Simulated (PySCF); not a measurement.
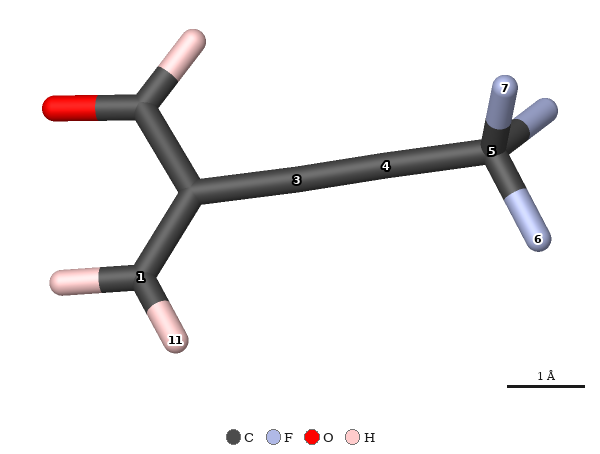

*The input geometry (stick view, seen at a tilt; atoms are numbered from 1 in the order of the input).*

# NMR shielding calculation of C6H3F3O

- system: C6H3F3O
- method: GIAO LC-wPBE/pcseg-1 NMR shielding, non-relativistic, IEF-PCM dichloromethane (PySCF 2.14.0)

The geometry comes from this level: GFN2-xTB. It belongs to a series of runs on one base structure; here: solvent dichloromethane; LC-wPBE/pcseg-1; guess huckel. Figures and captions count atoms from 1; the log counts them from 0 in places.

The input
```
{"job": {"kind": "nmr", "xc": "LC-wPBE", "basis": "pcseg-1", "solvent": "dichloromethane", "pop": false, "scf": {"guess": "huckel"}}, "charge": 0, "multiplicity": 1}
C     -2.117461    -0.962005    -0.071847
C     -1.270133     0.073070    -0.023295
C      0.132270    -0.090832    -0.000403
C      1.331234    -0.191204     0.020650
C      2.777015    -0.343736     0.041197
F      3.158359    -1.575065    -0.332858
F      3.288606    -0.133809     1.264437
F      3.385740     0.520302    -0.786113
C     -1.785290     1.469299     0.010297
O     -2.950737     1.750453    -0.001718
H     -1.781610    -1.984176    -0.096864
H     -3.178265    -0.770824    -0.089012
H     -0.994116     2.239015     0.047801
```

The first line tells a small driver script what to run in PySCF; the rest is the geometry in Å.

Machine: 1 CPU thread, shared host.

Run as:
```bash
OMP_NUM_THREADS=1 python <driver script> task.json out
```

Output
```
final grid: 129384 points
cycle   1  E = -601.6341388994  dE = -1.018e+00  |g| = 4.006e+00  |ddm| = 6.947e+00
cycle   2  E = -601.7457574368  dE = -1.116e-01  |g| = 3.908e+00  |ddm| = 5.910e+00
cycle   3  E = -604.5768985555  dE = -2.831e+00  |g| = 3.425e-01  |ddm| = 3.168e+00
cycle   4  E = -604.5985535689  dE = -2.166e-02  |g| = 2.011e-01  |ddm| = 5.553e-01
cycle   5  E = -604.6054991577  dE = -6.946e-03  |g| = 6.763e-02  |ddm| = 2.235e-01
cycle   6  E = -604.6064380018  dE = -9.388e-04  |g| = 1.402e-02  |ddm| = 8.978e-02
cycle   7  E = -604.6065393062  dE = -1.013e-04  |g| = 7.220e-03  |ddm| = 3.741e-02
cycle   8  E = -604.6065668663  dE = -2.756e-05  |g| = 2.945e-03  |ddm| = 1.617e-02
cycle   9  E = -604.6065725271  dE = -5.661e-06  |g| = 1.057e-03  |ddm| = 7.899e-03
cycle  10  E = -604.6065737197  dE = -1.193e-06  |g| = 3.178e-04  |ddm| = 4.278e-03
cycle  11  E = -604.6065738628  dE = -1.432e-07  |g| = 1.557e-04  |ddm| = 1.254e-03
cycle  12  E = -604.6065738765  dE = -1.373e-08  |g| = 7.218e-05  |ddm| = 6.157e-04
cycle  13  E = -604.6065738787  dE = -2.188e-09  |g| = 2.136e-05  |ddm| = 1.531e-04
cycle  14  E = -604.6065738790  dE = -2.738e-10  |g| = 1.565e-05  |ddm| = 5.845e-05
converged SCF energy = -604.6065738790

GIAO shielding tensors (ppm)
atom      isotropic    diamagn.    paramagn.     s11        s22        s33       span
  0 C       41.317     250.942    -209.625    -88.478     21.713    190.717    279.196
  1 C       64.727     266.010    -201.283    -46.798     88.458    152.519    199.317
  2 C      110.988     255.568    -144.580     32.112     35.780    265.073    232.961
  3 C      115.478     254.101    -138.623     42.743     60.289    243.402    200.659
  4 C       72.359     248.325    -175.966     62.149     76.857     78.070     15.920
  5 F      254.936     474.275    -219.339    171.640    241.637    351.531    179.891
  6 F      254.607     474.158    -219.551    170.742    241.342    351.738    180.996
  7 F      255.514     474.233    -218.719    171.640    242.822    352.081    180.441
  8 C        1.477     247.293    -245.816    -79.909    -25.078    109.417    189.326
  9 O     -252.766     395.417    -648.183   -829.359   -339.608    410.668   1240.026
 10 H       24.420      30.121      -5.702     20.105     24.004     29.150      9.046
 11 H       23.937      29.217      -5.281     20.773     23.398     27.639      6.866
 12 H       22.303      28.088      -5.785     19.966     21.836     25.107      5.141
```

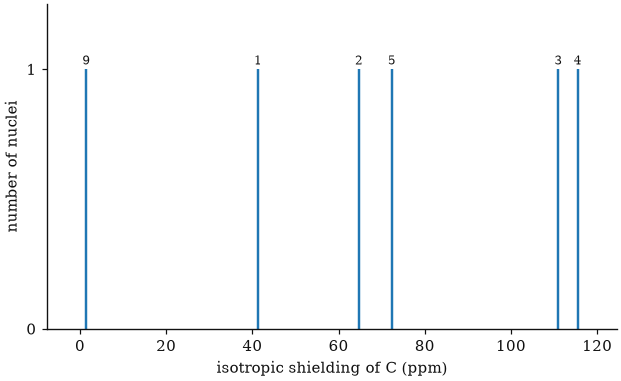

*Isotropic shieldings of the carbon nuclei in this fixed geometry, labelled by atom number; shielding grows to the right, so chemical shift grows to the left.*

The least shielded is C9 (1.5 ppm), the most shielded C4 (115.5 ppm).

Results in brief

- outcome: converged
- total energy: −604.606574 hartree
- HOMO: −10.63 eV
- LUMO: −0.31 eV
- dipole moment: 2.07 D
- isotropic shielding, C: 1.5 to 115.5 ppm
- isotropic shielding, F: 254.6 to 255.5 ppm
- isotropic shielding, O: −252.8 ppm
- isotropic shielding, H: 22.3 to 24.4 ppm
- wall time: 24 s
- peak memory: 0.84 GiB

Settings chosen away from the usual ones: solvent dichloromethane; LC-wPBE/pcseg-1; guess huckel.

Hardware: one thread of Arm Neoverse V1. The machine was shared with other jobs.
